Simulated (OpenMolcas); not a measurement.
C₂H₆Co: single-point calculation (part 1 of 4)

- system: C₂H₆Co, multiplicity 4, SMILES [CH3][Co][CH3]
- method: NEVPT2/ANO-R1, sfX2C (OpenMolcas 26.06)

The geometry comes from this level: GFN2-xTB.

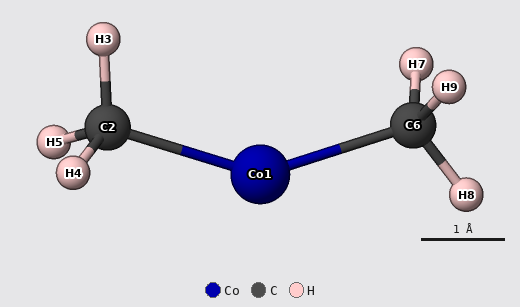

Figure 1. The structure as given in the input (ball-and-stick view, seen at a tilt; atoms are numbered from 1 in the order of the input). Sticks mark near contacts.

The input:
```
* C2H6Co NEVPT2
&GATEWAY
COORD
9
bohr
Co     0.68808708    -0.88715083    -0.00489439
C      0.01011003    -0.04310465     3.54949148
H     -0.95608804     1.77133478     3.72805170
H      1.75933502     0.07146944     4.63969338
H     -1.18688029    -1.47368402     4.43452581
C      0.02288458     0.00209760    -3.55102216
H     -2.00331756     0.12791556    -3.92609500
H      0.81407512    -1.40074059    -4.84136495
H      0.85179405     1.83186271    -4.02838587
BASIS=ANO-R1
GROUP=NoSym
RICD
&SEWARD
&RASSCF
FILEORB=$CurrDir/step2.RasOrb
SPIN=4
NACTEL=7 0 0
INACTIVE=19
RAS2=5
ORBLISTING=NoCore
&CASPT2
SC-NEVPT2
```

Launched with:
```bash
export MOLCAS_MEM=1860
pymolcas step10.input > step10.log
```

Log:
```
--- Start Module: gateway ---

                                              &GATEWAY

                       available to each process: 1.9 GB of memory, 1 thread

++    Symmetry information:
      ---------------------

                    Character Table for C1

                             E
                    a        1  x, y, xy, Rz, z, xz, Ry, yz, Rx, I
--

++    Basis set information:
      ----------------------

      Basis set label: CO.ANO-R...5S3P2D1F.

      Electronic valence basis set:
      ------------------
      Associated Effective Charge  27.000000 au
      Associated Actual Charge     27.000000 au
      Nuclear Model: Finite nucleus - Gaussian distribution
        Gaussian exponent, Xi/bohr**(-2):  2.87167E+08

      Shell  nPrim  nBasis  Cartesian Spherical Contaminant
         s      20       5        X
         p      12       3        X
         d       9       2                 X
         f       5       1                 X

      Basis set label: C.ANO-R...3S2P1D.

      Electronic valence basis set:
      ------------------
      Associated Effective Charge   6.000000 au
      Associated Actual Charge      6.000000 au
      Nuclear Model: Finite nucleus - Gaussian distribution
        Gaussian exponent, Xi/bohr**(-2):  6.80775E+08

      Shell  nPrim  nBasis  Cartesian Spherical Contaminant
         s      12       3        X
         p       7       2        X
         d       3       1                 X

      Basis set label: H.ANO-R...2S1P.

      Electronic valence basis set:
      ------------------
      Associated Effective Charge   1.000000 au
      Associated Actual Charge      1.000000 au
      Nuclear Model: Finite nucleus - Gaussian distribution
        Gaussian exponent, Xi/bohr**(-2):  2.12482E+09

      Shell  nPrim  nBasis  Cartesian Spherical Contaminant
         s       7       2        X
         p       4       1        X

      Basis set label: C.ANO-R...3S2P1D.

      Electronic valence basis set:
      ------------------
      Associated Effective Charge   6.000000 au
      Associated Actual Charge      6.000000 au
      Nuclear Model: Finite nucleus - Gaussian distribution
        Gaussian exponent, Xi/bohr**(-2):  6.80775E+08

      Shell  nPrim  nBasis  Cartesian Spherical Contaminant
         s      12       3        X
         p       7       2        X
         d       3       1                 X

      Basis set label: H.ANO-R...2S1P.

      Electronic valence basis set:
      ------------------
      Associated Effective Charge   1.000000 au
      Associated Actual Charge      1.000000 au
      Nuclear Model: Finite nucleus - Gaussian distribution
        Gaussian exponent, Xi/bohr**(-2):  2.12482E+09

      Shell  nPrim  nBasis  Cartesian Spherical Contaminant
         s       7       2        X
         p       4       1        X
--

++    Molecular structure info:
      -------------------------

                    ************************************************
                    **** Cartesian Coordinates / bohr, angstrom ****
                    ************************************************

     Center  Label                x              y              z                     x              y              z
        1      CO1              0.688087      -0.887151      -0.004894              0.364120      -0.469460      -0.002590
        2      C2               0.010110      -0.043105       3.549491              0.005350      -0.022810       1.878310
        3      H3              -0.956088       1.771335       3.728052             -0.505940       0.937350       1.972800
        4      H4               1.759335       0.071469       4.639693              0.931000       0.037820       2.455220
        5      H5              -1.186880      -1.473684       4.434526             -0.628070      -0.779840       2.346650
        6      C6               0.022885       0.002098      -3.551022              0.012110       0.001110      -1.879120
        7      H7              -2.003318       0.127916      -3.926095             -1.060110       0.067690      -2.077600
        8      H8               0.814075      -1.400741      -4.841365              0.430790      -0.741240      -2.561940
        9      H9               0.851794       1.831863      -4.028386              0.450750       0.969380      -2.131730

                    ***************************************
                    *    InterNuclear Distances / bohr    *
                    ***************************************

               1 CO1           2 C2            3 H3            4 H4            5 H5            6 C6
    1 CO1      0.000000
    2 C2       3.715606        0.000000
    3 H3       4.868854        2.063398        0.000000
    4 H4       4.861967        2.064329        3.330789        0.000000
    5 H5       4.854686        2.064614        3.329042        3.333133        0.000000
    6 C6       3.715949        7.100669        7.554701        8.373046        8.210386        0.000000
    7 H7       4.863109        7.743871        7.898321        9.355932        8.551706        2.064462
    8 H8       4.865295        8.537916        9.307548        9.641130        9.489536        2.063716
    9 H9       4.858839        7.851634        7.964573        8.891469        9.311483        2.064705

               7 H7            8 H8            9 H9
    7 H7       0.000000
    8 H8       3.333498        0.000000
    9 H9       3.326494        3.333479        0.000000

                    *******************************************
                    *    InterNuclear Distances / angstrom    *
                    *******************************************

               1 CO1           2 C2            3 H3            4 H4            5 H5            6 C6
    1 CO1      0.000000
    2 C2       1.966214        0.000000
    3 H3       2.576487        1.091903        0.000000
    4 H4       2.572842        1.092396        1.762578        0.000000
    5 H5       2.568989        1.092546        1.761653        1.763818        0.000000
    6 C6       1.966396        3.757512        3.997775        4.430825        4.344749        0.000000
    7 H7       2.573447        4.097880        4.179612        4.950946        4.525368        1.092466
    8 H8       2.574603        4.518070        4.925342        5.101866        5.021646        1.092071
    9 H9       2.571187        4.154906        4.214671        4.705163        4.927424        1.092595

               7 H7            8 H8            9 H9
    7 H7       0.000000
    8 H8       1.764011        0.000000
    9 H9       1.760305        1.764001        0.000000

                    **************************************
                    *    Valence Bond Angles / degree    *
                    **************************************
                          Atom centers                 Phi
                      3 H3       2 C2       4 H4       107.59
                      3 H3       2 C2       5 H5       107.50
                      4 H4       2 C2       5 H5       107.66
                      7 H7       6 C6       8 H8       107.70
                      7 H7       6 C6       9 H9       107.34
                      8 H8       6 C6       9 H9       107.69
--

            Nuclear Potential Energy            150.32153443 au

--- Stop Module: gateway /rc=_RC_ALL_IS_WELL_ ---
--- Module gateway spent 1 second ---

--- Start Module: seward ---

                                              &SEWARD

                       available to each process: 1.9 GB of memory, 1 thread

               SEWARD will generate:
                  Multipole Moment integrals up to order  2
                  Kinetic Energy integrals
                  Nuclear Attraction integrals (finite nuclei - Gaussian type)
                  One-Electron Hamiltonian integrals
                  Velocity integrals
                  Relativistic X2C integrals
                  Orbital angular momentum around (  0.4520  -0.5826  -0.0034 )
                  Velocity quadrupole around (  0.4520  -0.5826  -0.0034 )
                  Atomic mean-field integrals
                  RI decomposed two-electron repulsion integrals stored Cholesky style
                   - acCD auxiliary basis
                   - CD Threshold:   1.00E-04

                   Integrals are discarded if absolute value <: 1.00E-14
                   Integral cutoff threshold is set to       <: 1.00E-16

            Nuclear Potential Energy            150.32153443 au

      Basis set specifications :
      Symmetry species         a
      Basis functions           89

--- Stop Module: seward /rc=_RC_ALL_IS_WELL_ ---
--- Module seward spent 1 second ---

--- Start Module: rasscf ---

                                              &RASSCF

                       available to each process: 1.9 GB of memory, 1 thread

      Header of the ONEINT file:
      --------------------------

      OrdInt status: non-squared

      Cartesian coordinates in angstrom:
      -----------------------------------------------------
      No.  Label        X            Y            Z
      -----------------------------------------------------
       1   CO1        0.36412000  -0.46946000  -0.00259000
       2   C2         0.00535000  -0.02281000   1.87831000
       3   H3        -0.50594000   0.93735000   1.97280000
       4   H4         0.93100000   0.03782000   2.45522000
       5   H5        -0.62807000  -0.77984000   2.34665000
       6   C6         0.01211000   0.00111000  -1.87912000
       7   H7        -1.06011000   0.06769000  -2.07760000
       8   H8         0.43079000  -0.74124000  -2.56194000
       9   H9         0.45075000   0.96938000  -2.13173000
      -----------------------------------------------------
      Nuclear repulsion energy =  150.32153443

++    Wave function specifications:
      -----------------------------

      Number of closed shell electrons          38
      Number of electrons in active shells       7
      Max number of holes in RAS1 space          0
      Max nr of electrons in RAS3 space          0
      Number of inactive orbitals               19
      Number of active orbitals                  5
      Number of secondary orbitals              65
      Spin quantum number                      1.5
      State symmetry                             1
--

++    Orbital specifications:
      -----------------------

      Symmetry species                           1
                                                 a
      Frozen orbitals                            0
      Inactive orbitals                         19
      Active orbitals                            5
      RAS1 orbitals                              0
      RAS2 orbitals                              5
      RAS3 orbitals                              0
      Secondary orbitals                        65
      Deleted orbitals                           0
      Number of basis functions                 89
--

++    CI expansion specifications:
      ----------------------------

      Number of CSFs                            10
      Number of determinants                    10
      Number of root(s) required                 1
      Root chosen for geometry opt.              1
      CI root used                               1

      highest root included in the CI            1
      max. size of the explicit Hamiltonian     10
--

++    Optimization specifications:
      ----------------------------

      RASSCF algorithm: LK RI/DF
      Maximum number of macro iterations       200
      Maximum number of SX iterations          100
      Threshold for RASSCF energy            1.000E-08
      Threshold for max MO rotation          1.000E-01
      Threshold for max BLB element          1.000E-04
      Level shift parameter                  5.000E-01
      Make Quasi-Newton update
--

      The MO-coefficients are taken from the file:
      step2.RasOrb
      Title: RASSCF average (pseudo-natural) orbitals

      Total molecular charge    0.00

      ************************************************************************************************************************
      *                                            Wave function control section                                             *
      ************************************************************************************************************************

                                         RASSCF iterations: Energy and convergence statistics
                                         ----------------------------------------------------

          iter iter root      energy       change     param      element    value   shift minimum  type update hh:mm:ss
 Nr of preliminary CI iterations:   1
      Total energies have been shifted. Add                -1000.00 au
        1   1   11    1  -471.13377709    0.00E+00  -4.97E-03    9  87 1 -7.78E-02*  0.42   0.00    SX    NO    0:00:00
        2   1   15    1  -471.13608739   -2.31E-03* -3.82E-03    9  87 1 -9.37E-03*  0.39   0.00    SX    NO    0:00:00
        3   1   15    1  -471.13648207   -3.95E-04*  2.61E-03   10  84 1 -1.25E-02*  0.37   0.00    SX    NO    0:00:00
        4   1   13    1  -471.13664573   -1.64E-04*  1.72E-03   10  88 1  4.21E-03*  0.37   0.00    SX    NO    0:00:00
        5   1   14    1  -471.13669083   -4.51E-05*  2.32E-03   20  68 1  2.71E-03*  0.36   0.92    QN   YES    0:00:00
        6   1   13    1  -471.13671434   -2.35E-05*  2.81E-03   20  68 1  7.01E-04*  0.36   1.38    QN   YES    0:00:00
        7   1   12    1  -471.13672034   -6.00E-06*  2.59E-03   10  84 1  5.02E-04*  0.36   1.27    QN   YES    0:00:00
        8   1   12    1  -471.13672301   -2.67E-06*  5.44E-03   20  68 1 -4.05E-04*  0.36   2.36    QN   YES    0:00:00
        9   1   11    1  -471.13672666   -3.66E-06* -3.09E-03   18  27 1 -3.76E-04*  0.36   1.38    QN   YES    0:00:00
       10   1   10    1  -471.13672814   -1.47E-06*  1.79E-03   10  83 1 -3.36E-04*  0.36   1.60    QN   YES    0:00:00
       11   1   10    1  -471.13672884   -7.00E-07*  3.61E-04   10  88 1  1.80E-04*  0.36   1.27    QN   YES    0:00:00
       12   1    9    1  -471.13672904   -1.98E-07*  3.97E-04   10  83 1 -1.79E-04*  0.36   1.41    QN   YES    0:00:00
       13   1    8    1  -471.13672911   -7.76E-08*  2.34E-04   10  84 1  3.74E-05   0.36   1.07    QN   YES    0:00:00
       14   1    7    1  -471.13672914   -2.12E-08*  6.23E-04   10  83 1 -8.19E-05   0.36   1.83    QN   YES    0:00:00
       15   1    8    1  -471.13672916   -2.40E-08*  1.19E-04   10  83 1  9.55E-05   0.36   0.81    QN   YES    0:00:00
       16   1    6    1  -471.13672916   -4.06E-09  -9.74E-05   10  83 1 -1.62E-04*  0.36   0.65    QN   YES    0:00:00
       17   1    5    1  -471.13672917   -5.72E-09  -1.08E-04   10  83 1 -6.30E-05   0.36   1.53    QN   YES    0:00:00
      Convergence after 17 iterations
       18   1    5    1  -471.13672917   -3.04E-09  -1.08E-04   10  83 1 -6.39E-05   0.36   1.53    QN   YES    0:00:00

      ************************************************************************************************************************
                                                      Wave function printout:
                       occupation of active orbitals, and spin coupling of open shells (u,d: Spin up or down)
      ************************************************************************************************************************

      Note: transformation to natural orbitals
      has been made, which may change the order of the CSFs.

      printout of CI-coefficients larger than  0.05 for root  1
      energy=   -1471.136729
      conf/sym  11111     Coeff  Weight
             2  2u2uu  -0.97513 0.95088
             6  u2u2u  -0.22163 0.04912

      Natural orbitals and occupation numbers for root  1
      sym 1:   1.950880   1.049120   1.950880   1.049120   1.000000

      ************************************************************************************************************************
      *                                                    Final results                                                     *
      ************************************************************************************************************************

++    Final optimization conditions:
      ------------------------------

      Average CI energy                           -1471.13672917
      RASSCF energy for state  1                  -1471.13672917
      Super-CI energy                                -0.00000000
      RASSCF energy change                           -0.00000000
      Max change in MO coefficients              -9.742E-05
      Max non-diagonal density matrix element    -1.081E-04
      Maximum BLB matrix element                 -6.387E-05
      (orbital pair  10,  83 in symmetry   1)
      Norm of electronic gradient            1.775E-04
--

      Final state energy(ies):
      ------------------------

::    RASSCF root number  1 Total energy:  -1471.13672917

++    Molecular orbitals:
      -------------------

      Pseudonatural active orbitals and approximate occupation numbers

      Molecular orbitals for symmetry species 1: a

      Orbital                 1         2         3         4         5         6         7         8         9        10
      Energy          -285.7688  -35.4571  -30.2292  -30.2271  -30.2213  -11.1703  -11.1701   -4.6165   -3.0275   -3.0251
      Occ. No.           2.0000    2.0000    2.0000    2.0000    2.0000    2.0000    2.0000    2.0000    2.0000    2.0000
```

The OpenMolcas run behind this (9 atoms in its input) needed 6.3 s of wall time on one thread of AMD EPYC 9R45 (Zen 5). The host was shared, so the time is rough.
